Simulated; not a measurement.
# Simulated STM of Sc2CCl2 MXene, 2 layers, AA, part 2 of 3

What would an STM show on Sc2CCl2 MXene, 2 layers, AA at several biases?

Plane-wave DFT, PBE-D3(BJ), built-in PAW (the session's first sound run).

So far. Step 2 (Relaxation): The lattice constant a goes from 3.226 to 3.412 Å.

## 3. Band densities for the images

This step: plane-wave DFT, PBE-D3(BJ), built-in PAW; Tersoff-Hamann images.

In the Tersoff-Hamann model the current follows the density of the states between the Fermi level and the bias, at the tip's place. That density is a faint tail, so the mesh is dense, empty bands are added and converged tightly, and narrow windows give the spectrum.

The cell differs from the one that the last finished run ended in (c 61.358 → 31.653 Å).

input.yaml

```yaml
crystal:
  lattice:
    - [3.4117079454, 0.0, 0.0]
    - [-1.7058539727, 2.954625751, 0.0]
    - [0.0, 0.0, 31.6534941689]
  atoms:
    - { symbol: Cl, position: [0.3333333333, 0.6666666667, 0.2685327552] }
    - { symbol: Sc, position: [0.6666666667, 0.3333333333, 0.3213060294] }
    - { symbol: C, position: [0.0, 0.0, 0.3600274963] }
    - { symbol: Sc, position: [0.3333333333, 0.6666666667, 0.3987525058] }
    - { symbol: Cl, position: [0.6666666667, 0.3333333333, 0.4513252579] }
    - { symbol: Cl, position: [0.3333333333, 0.6666666667, 0.5486747421] }
    - { symbol: Sc, position: [0.6666666667, 0.3333333333, 0.6012474942] }
    - { symbol: C, position: [0.0, 0.0, 0.6399725037] }
    - { symbol: Sc, position: [0.3333333333, 0.6666666667, 0.6786939706] }
    - { symbol: Cl, position: [0.6666666667, 0.3333333333, 0.7314672448] }
kpoints:
  mp_grid: { grid: [24, 24, 1] }
hamiltonian:
  xc: pbe
  dispersion: d3bj
scf:
  occupations: { method: fermi_dirac, width: 0.05 }
  convergence: { dr2_threshold: 1.0e-09 }
  n_extra_bands: 18
efield:
  axis: 3
  dipole_correction: true
  ramp_position: 0.97
  ramp_width: 0.06
output:
  band_densities:
    - { e_range: [-1.0, 0] }
    - { e_range: [-1.5, 0] }
    - { e_range: [-2.5, 0] }
    - { e_range: [0, 1.0] }
    - { e_range: [0, 1.5] }
    - { e_range: [0, 2.5] }
    - { e_range: [-3.0, -2.8] }
    - { e_range: [-2.8, -2.6] }
    - { e_range: [-2.6, -2.4] }
    - { e_range: [-2.4, -2.2] }
    - { e_range: [-2.2, -2.0] }
    - { e_range: [-2.0, -1.8] }
    - { e_range: [-1.8, -1.6] }
    - { e_range: [-1.6, -1.4] }
    - { e_range: [-1.4, -1.2] }
    - { e_range: [-1.2, -1.0] }
    - { e_range: [-1.0, -0.8] }
    - { e_range: [-0.8, -0.6] }
    - { e_range: [-0.6, -0.4] }
    - { e_range: [-0.4, -0.2] }
    - { e_range: [-0.2, 0.0] }
    - { e_range: [0.0, 0.2] }
    - { e_range: [0.2, 0.4] }
    - { e_range: [0.4, 0.6] }
    - { e_range: [0.6, 0.8] }
    - { e_range: [0.8, 1.0] }
    - { e_range: [1.0, 1.2] }
    - { e_range: [1.2, 1.4] }
    - { e_range: [1.4, 1.6] }
    - { e_range: [1.6, 1.8] }
    - { e_range: [1.8, 2.0] }
    - { e_range: [2.0, 2.2] }
    - { e_range: [2.2, 2.4] }
    - { e_range: [2.4, 2.6] }
    - { e_range: [2.6, 2.8] }
    - { e_range: [2.8, 3.0] }
  band_residual_tolerance: 0.0001
  dos: { projected: true, e_range: [-5, 4] }
  write_potential: true
  write_density: true
  volumetric_format: npy
```

Command:

```sh
dft run input.yaml --threads 4 --pin off --max-ram 6144MiB --backend cpu --events-out ev --progress --plain --runs-dir out
```

Numbers of over 12 decimals in the logs are rounded to 6 here.

The log of the run:

```text
[...]
Crystal: 10 atoms, lattice volume = 319.077 Å³
Basis set: ecut = 420 eV, 6237 PW (Γ)
Bands: 58, of which v1, the nominal top of the filled ones, is band 40 counted from 1 (39 counted from 0)
Symmetry: 6 space group operations
k-points: 61 of 576 (time reversal used)
[...]
SCF iter   1: F=—  HF=-13381.403208 eV  |F-HF|=—  |Δ(HF+E_count)|=         —  Δρ=2.65e-3  dr2=7.49e-2  ethr=1.77e-3  p=0.000 e·Å  D=1.56e-13 V/Å  ΔV_dip=-0.00 eV  dr2_dipole=2.66e-8  V_vac-E_F(+/−)=6.00/6.00 eV  ⟨swp⟩=6.0  Hψ=14135  notcnv=0  defer=318
efield: sawtooth ramp at fractional position 0.9700 (set: `efield.ramp_position`, or a place that a band, a saddle search or an elastic batch's reference lends), width 0.0600; the density the first Hamiltonian is built on has a dipole p = 0.000 e·Å; the dipole correction subtracts the counter field D = 1.56e-13 V/Å, which shifts the + side's vacuum level by -0.00 eV against the − side's; the planar-averaged density in the ramp window peaks in size at 1.7e-6 e/Å³
[...]
SCF iter   2: F=—  HF=-13381.395756 eV  |F-HF|=—  |Δ(HF+E_count)|=   7.45e-3  Δρ=1.37e-3  dr2=1.22e-2  ethr=9.37e-5  p=-0.000 e·Å  D=-2.59e-5 V/Å  ΔV_dip=0.00 eV  dr2_dipole=7.41e-8  V_vac-E_F(+/−)=5.68/5.68 eV  ⟨swp⟩=2.0  Hψ=5536  notcnv=0  defer=646
[...]
SCF iter  12: F=-13381.394224 eV  HF=-13381.394224 eV  |F-HF|=7.28e-11  |Δ(HF+E_count)|=  1.38e-10  Δρ=1.39e-7  dr2=8.99e-11  ethr=1.25e-12  p=0.000 e·Å  D=3.82e-8 V/Å  ΔV_dip=-0.00 eV  dr2_dipole=1.57e-12  V_vac-E_F(+/−)=5.52/5.52 eV  ⟨swp⟩=16.2  Hψ=15632  notcnv=0
SCF 1 converged in 12 iterations: F = -13381.394224 eV  dr2 = 8.99e-11
[...]
SCF converged after 12 iterations
Free energy (F): -13381.394224 eV
[...]
Internal energy: -13381.394206 eV  (E = F + TS)
E sigma→0 (E₀):  -13381.394215 eV
Entropy (-TS):   -0.000018 eV (-0.002 meV/atom)
Fermi energy:    2.027265 eV
Dipole field:    D = -0.000001 V/Å  (p = -0.000002 e·Å, saw-weighted, corrected)
Work function:   Φ+ = 5.5156 eV   Φ− = 5.5156 eV
Levels:          The Fermi level and band energies are counted from a zero that moves with the ramp; work functions are not
[...]
--- Band table (eV; the first three rows and the last of 61) ---
  k-point 0: bands = [... 36 lower, 1.5840, 1.5840, 1.5958, 1.5958, 4.1058, 4.1058, 4.1091, 4.1091, ... 14 higher]
  k-point 1: bands = [... 36 lower, 1.5237, 1.5291, 1.5678, 1.5798, 4.0752, 4.0791, 4.1354, 4.1393, ... 14 higher]
  k-point 2: bands = [... 36 lower, 1.3508, 1.3674, 1.5247, 1.5367, 3.9727, 3.9790, 4.2205, 4.2256, ... 14 higher]
  k-point 60: bands = [... 36 lower, 0.0949, 0.0949, 1.0137, 1.0214, 4.5619, 4.6355, 4.9149, 4.9149, ... 14 higher]
--- Band densities, each state counted as filled ---
  window                                       electrons  max residual (eV)  cut levels
  e_range: [-1, 0]                              2.701389             2.9e-6           0
  e_range: [-1.5, 0]                            8.451389             4.0e-6           0
  e_range: [-2.5, 0]                           12.000000             4.0e-6           0
  e_range: [0, 1]                               1.020833             3.0e-5           0
  e_range: [0, 1.5]                             2.270833             3.0e-5           0
  e_range: [0, 2.5]                             5.729167             3.0e-5           0
  e_range: [-3, -2.8]                           1.347222             2.6e-6           0
  e_range: [-2.8, -2.6]                         0.305556             2.4e-6           0
  e_range: [-2.6, -2.4]                         0.000000                  -           0
  e_range: [-2.4, -2.2]                         0.333333             4.0e-6           0
  e_range: [-2.2, -2]                           1.479167             4.0e-6           0
  e_range: [-2, -1.8]                           0.736111             3.5e-6           0
  e_range: [-1.8, -1.6]                         0.666667             3.3e-6           0
  e_range: [-1.6, -1.4]                         0.795139             3.2e-6           0
  e_range: [-1.4, -1.2]                         2.461806             4.0e-6           0
  e_range: [-1.2, -1]                           2.826389             3.9e-6           0
  e_range: [-1, -0.8]                           0.958333             2.9e-6           0
  e_range: [-0.8, -0.6]                         1.437500             2.7e-6           0
  e_range: [-0.6, -0.4]                         0.305556             2.5e-6           0
  e_range: [-0.4, -0.2]                         0.000000                  -           0
  e_range: [-0.2, 0]                            0.000000                  -           0
  e_range: [0, 0.2]                             0.000000                  -           0
  e_range: [0.2, 0.4]                           0.010417             7.9e-6           0
  e_range: [0.4, 0.6]                           0.281250             3.0e-5           0
  e_range: [0.6, 0.8]                           0.395833             2.6e-5           0
  e_range: [0.8, 1]                             0.333333             1.6e-5           0
  e_range: [1, 1.2]                             0.500000             1.4e-5           0
  e_range: [1.2, 1.4]                           0.500000             2.6e-5           0
  e_range: [1.4, 1.6]                           0.541667             2.7e-5           0
  e_range: [1.6, 1.8]                           0.729167             2.4e-5           0
  e_range: [1.8, 2]                             0.229167             2.4e-5           0
  e_range: [2, 2.2]                             0.993056             2.2e-5           0
  e_range: [2.2, 2.4]                           0.631944             2.4e-5           0
  e_range: [2.4, 2.6]                           0.923611             2.1e-5           0
  e_range: [2.6, 2.8]                           0.694444             1.6e-5           0
  e_range: [2.8, 3]                             0.673611             2.5e-5           0
```

Elapsed: 37 s, on 4 threads of Arm Neoverse V2, shared host; peak memory 1.5 GiB; 2.4 min of CPU time.

Numbers from this step:

```
dipole along the normal  : -2.29e-6 e·Å
decay constant at -1 V   : 1.302 Å⁻¹
decay constant at -1.5 V : 1.365 Å⁻¹
decay constant at -2.5 V : 1.408 Å⁻¹
decay constant at +1 V   : 1.366 Å⁻¹
decay constant at +1.5 V : 1.254 Å⁻¹
decay constant at +2.5 V : 1.057 Å⁻¹
```

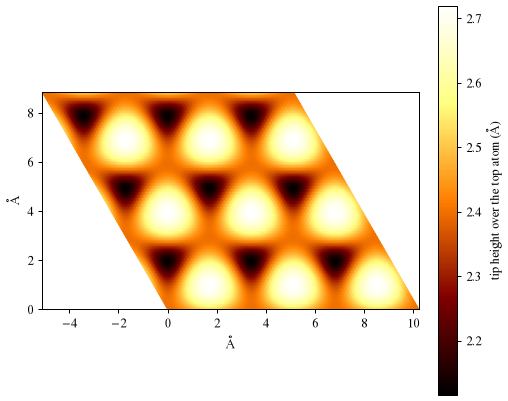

Tip height over the top atom over a1 and a2. Constant current at the density 3.471e-05 e/Å^3, sample bias +1.5 V. The cell is repeated, with its origin at the lower left corner.

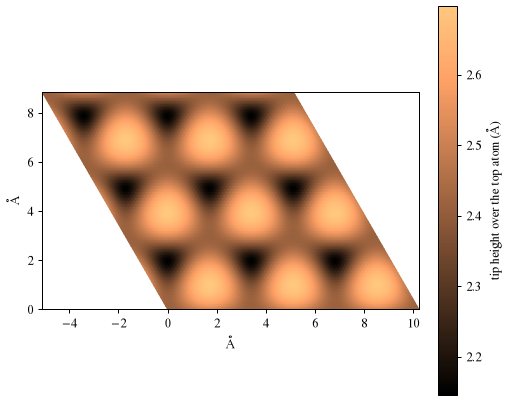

Tip height over the top atom over a1 and a2. Constant current at the density 1.167e-04 e/Å^3, sample bias +2.5 V. The cell is repeated, with its origin at the lower left corner.

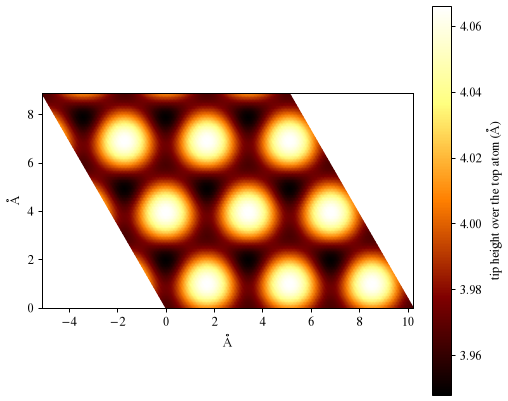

Tip height over the top atom over a1 and a2. Constant current at the density 1.223e-06 e/Å^3, sample bias -1.5 V. The cell is repeated, with its origin at the lower left corner.

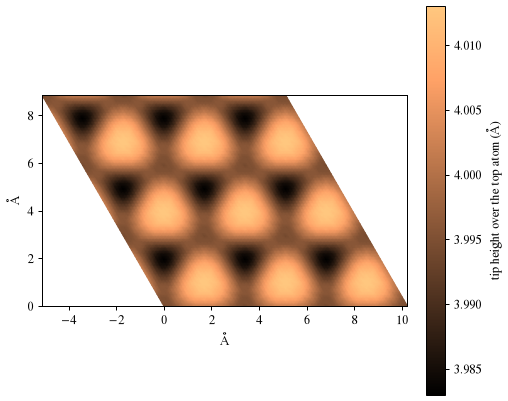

Tip height over the top atom over a1 and a2. Constant current at the density 8.690e-08 e/Å^3, sample bias -1 V. The cell is repeated, with its origin at the lower left corner.

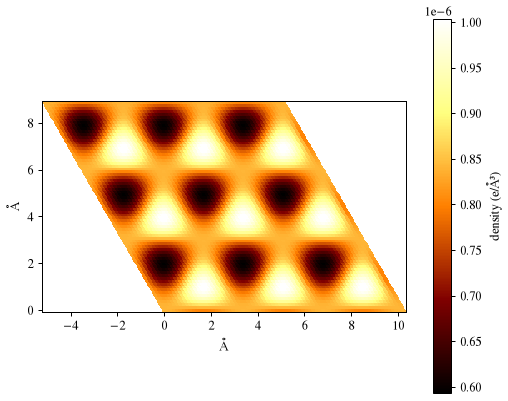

Density over a1 and a2. Constant height 4 Å over the top atom, sample bias +1.5 V. The cell is repeated, with its origin at the lower left corner.

Table of local density of states 4 A over the top atom by energy, zero at the Fermi level of the run, which the smearing sets inside the gap; values in e/(Å³ eV):

```csv
energy (eV),mean over the cell,over Cl (atom 10),over Sc (atom 9)
-2.90,4.1e-8,4.0e-8,3.1e-8
-2.50,0,0,0
-2.10,3.3e-7,7.3e-7,6.1e-8
-1.50,1.1e-6,1.2e-6,9.7e-7
-1.10,5.5e-7,6.2e-7,4.5e-7
-0.70,1.5e-7,1.5e-7,1.4e-7
-0.30,0,0,0
-0.10,0,0,0
0.30,4.3e-9,7.9e-9,2.7e-10
0.70,3.5e-7,4.9e-7,1.8e-7
1.10,9.4e-7,1.2e-6,6.9e-7
1.50,2.3e-6,2.6e-6,2.0e-6
2.10,1.9e-6,2.3e-6,1.5e-6
2.50,1.2e-5,1.3e-5,1.1e-5
2.90,1.2e-5,1.3e-5,1.2e-5
```

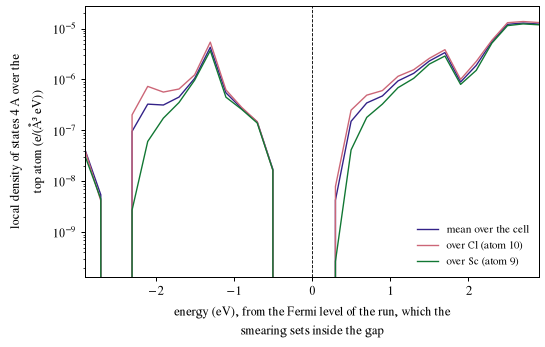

Local density of states 4 A over the top atom against energy.

States from 0 to 1 eV. Planar mean of the window's density against height over the top atom:

```csv
height over the top atom (Å),planar mean of the window's density (e/Å³)
1.50,1.7e-4
1.75,8.6e-5
2.00,4.4e-5
2.25,2.3e-5
2.50,1.2e-5
2.75,5.9e-6
3.00,3.0e-6
3.25,1.5e-6
3.50,7.7e-7
3.75,3.9e-7
4.00,2.0e-7
4.25,9.8e-8
4.50,5.0e-8
4.75,2.5e-8
5.00,1.3e-8
5.25,6.5e-9
5.50,3.3e-9
5.75,1.7e-9
6.00,8.6e-10
6.25,4.4e-10
6.50,2.3e-10
6.75,1.2e-10
7.00,6.0e-11
```

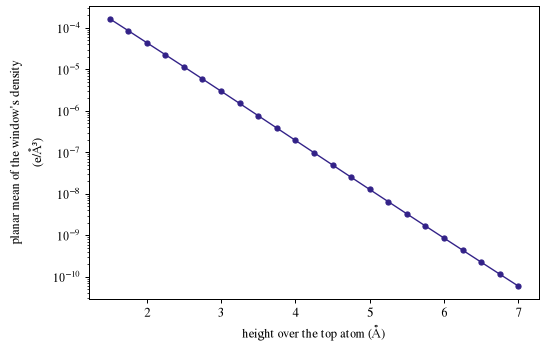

Planar mean of the window's density, plotted against height over the top atom.

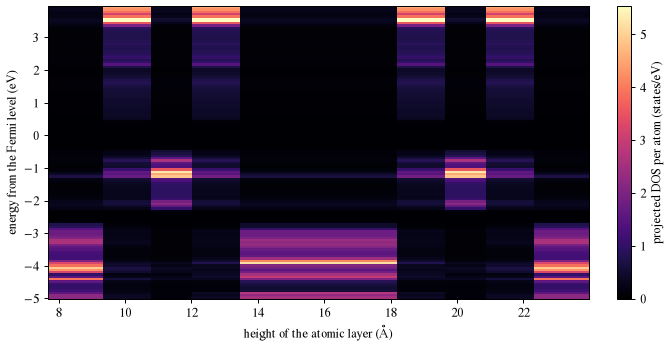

Projected DOS per atom over height of the atomic layer and energy from the Fermi level. Layers: Cl Sc C Sc Cl Cl Sc C Sc Cl from below.

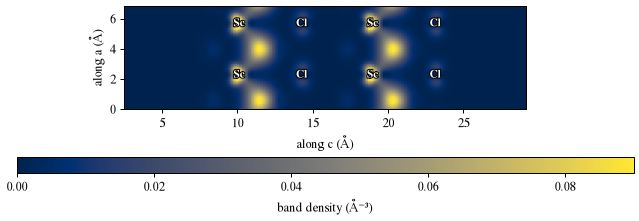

Band density in the ca plane at fractional y = 0.333, with atoms of Sc and Cl within 0.2 Å of it. The far vacuum is left out of the map.

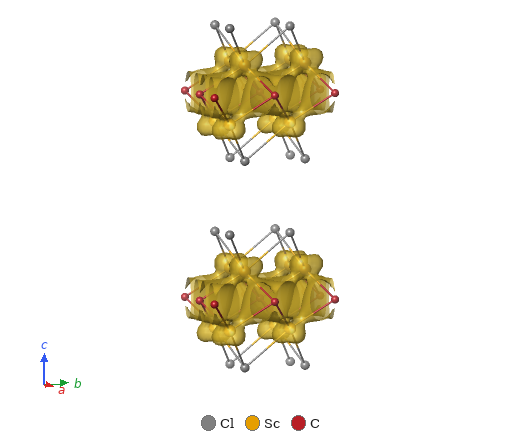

Surface of band density = 0.031 Å⁻³, which holds about 70 % of the integral of its size. 2×2×1 cells are drawn.

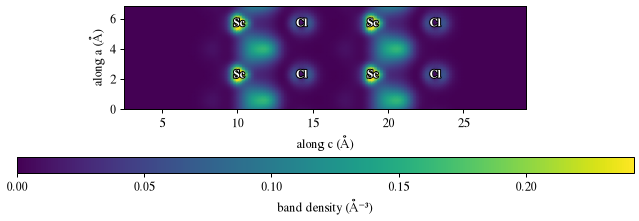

Band density in the ca plane at fractional y = 0.333, with atoms of Sc and Cl within 0.2 Å of it. The far vacuum is left out of the map.

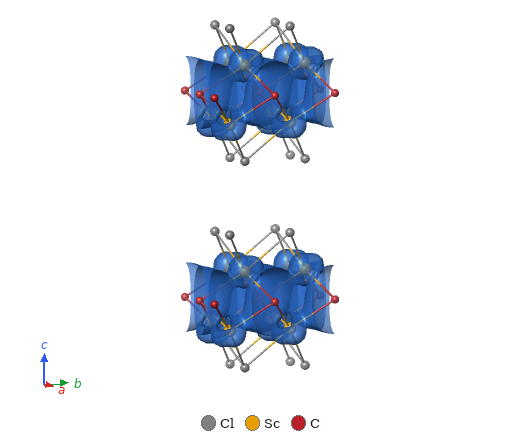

Surface of band density = 0.075 Å⁻³, which holds about 70 % of the integral of its size. 2×2×1 cells are drawn.

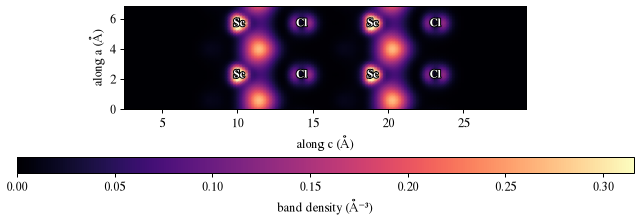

Band density in the ca plane at fractional y = 0.333, with atoms of Sc and Cl within 0.2 Å of it. The far vacuum is left out of the map.

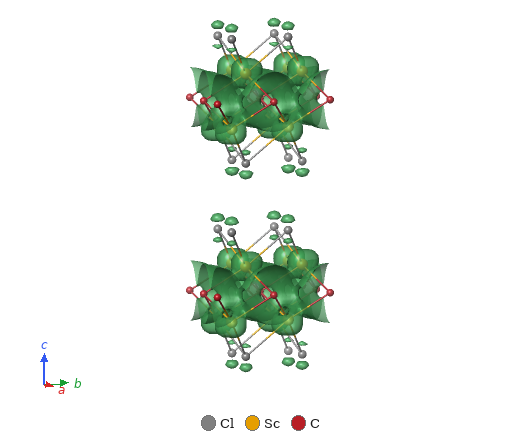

Surface of band density = 0.1 Å⁻³, which holds about 70 % of the integral of its size. 2×2×1 cells are drawn.

Over the biases and setpoints the corrugation runs from 0.030 to 0.66 Å.

## 4. Another functional: hamiltonian.xc = "rpbe"

This step: plane-wave DFT, RPBE, built-in PAW; Tersoff-Hamann images, but for the change named below.

The geometry is kept and the functional is RPBE; other changes against the main runs: but for the change named below files and no dispersion term, which doesn't act on the electrons.

input.yaml, the sections that differ from step 3:

```yaml
hamiltonian:
  xc: rpbe
output:
  band_densities: [{ e_range: [-1.5, 0] }, { e_range: [0, 1.5] }]
  write_potential: true
  write_density: true
  volumetric_format: npy
# crystal, kpoints, scf, efield: as in step 3
```

The log of the run:

```text
[...]
Crystal: 10 atoms, lattice volume = 319.077 Å³
Basis set: ecut = 420 eV, 6237 PW (Γ)
Bands: 58, of which v1, the nominal top of the filled ones, is band 40 counted from 1 (39 counted from 0)
Symmetry: 6 space group operations
k-points: 61 of 576 (time reversal used)
[...]
SCF iter   1: F=—  HF=-13413.163382 eV  |F-HF|=—  |Δ(HF+E_count)|=         —  Δρ=3.26e-3  dr2=7.27e-2  ethr=1.77e-3  p=0.000 e·Å  D=1.56e-13 V/Å  ΔV_dip=-0.00 eV  dr2_dipole=2.28e-8  V_vac-E_F(+/−)=5.87/5.87 eV  ⟨swp⟩=6.0  Hψ=14135  notcnv=0  defer=315
[...]
SCF iter  12: F=-13413.156823 eV  HF=-13413.156823 eV  |F-HF|=1.06e-10  |Δ(HF+E_count)|=  4.33e-10  Δρ=1.40e-7  dr2=1.73e-10  ethr=1.25e-12  p=0.000 e·Å  D=4.63e-7 V/Å  ΔV_dip=-0.00 eV  dr2_dipole=2.60e-11  V_vac-E_F(+/−)=5.41/5.41 eV  ⟨swp⟩=13.4  Hψ=14349  notcnv=0
SCF 1 converged in 12 iterations: F = -13413.156823 eV  dr2 = 1.73e-10
[...]
SCF converged after 12 iterations
Free energy (F): -13413.156823 eV
[...]
Internal energy: -13413.156811 eV  (E = F + TS)
E sigma→0 (E₀):  -13413.156817 eV
Entropy (-TS):   -0.000012 eV (-0.001 meV/atom)
Fermi energy:    2.151970 eV
Dipole field:    D = -0.000005 V/Å  (p = -0.000009 e·Å, saw-weighted, corrected)
Work function:   Φ+ = 5.4074 eV   Φ− = 5.4072 eV
[...]
--- Band table (eV; the first three rows and the last of 61) ---
  k-point 0: bands = [... 36 lower, 1.6844, 1.6844, 1.6957, 1.6957, 4.2472, 4.2472, 4.2505, 4.2505, ... 14 higher]
  k-point 1: bands = [... 36 lower, 1.6254, 1.6306, 1.6686, 1.6801, 4.2168, 4.2205, 4.2765, 4.2803, ... 14 higher]
  k-point 2: bands = [... 36 lower, 1.4560, 1.4718, 1.6266, 1.6380, 4.1149, 4.1210, 4.3608, 4.3656, ... 14 higher]
  k-point 60: bands = [... 36 lower, 0.1979, 0.1979, 1.1169, 1.1241, 4.7072, 4.7754, 5.0477, 5.0477, ... 14 higher]
--- Band densities, each state counted as filled ---
  window                                       electrons  max residual (eV)  cut levels
  e_range: [-1.5, 0]                            8.326389             4.1e-6           0
  e_range: [0, 1.5]                             2.145833             2.2e-4           0
```

Wall time 33 s (4 threads); peak memory 1.5 GiB.

Numbers from this step:

```
dipole along the normal  : -8.76e-6 e·Å
decay constant at -1.5 V : 1.354 Å⁻¹
decay constant at +1.5 V : 1.249 Å⁻¹
```

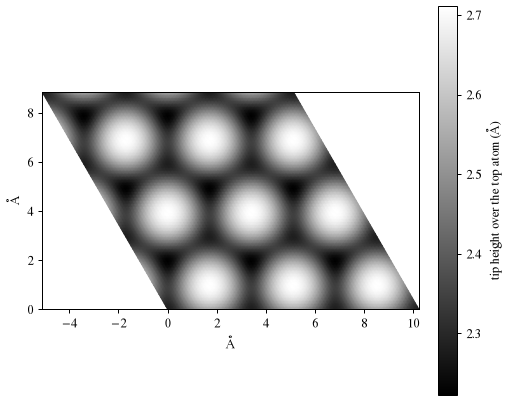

Tip height over the top atom over a1 and a2. Constant current at the density 7.496e-05 e/Å^3, sample bias -1.5 V. The cell is repeated, with its origin at the lower left corner.

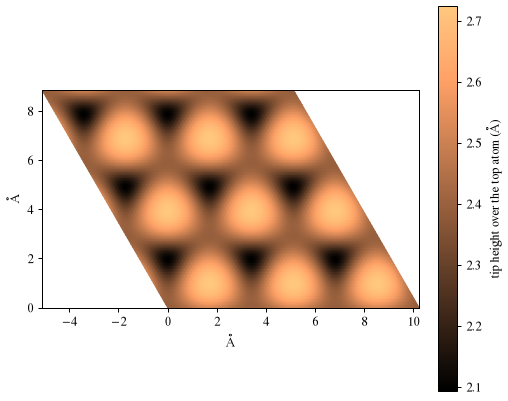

Tip height over the top atom over a1 and a2. Constant current at the density 3.479e-05 e/Å^3, sample bias +1.5 V. The cell is repeated, with its origin at the lower left corner.

The gap is 0.88 eV.

(Continued in part 3 of 3.)

[Logs are printed without paths, hosts, clocks, repeated set-up lines and the standing remarks that a program may print on its own settings, such as how far it seeks lower states.]

[Hosts, paths, dates, database ids (printed as entryN), source tags and the programs' standing remarks are cut or masked in the printed files.]
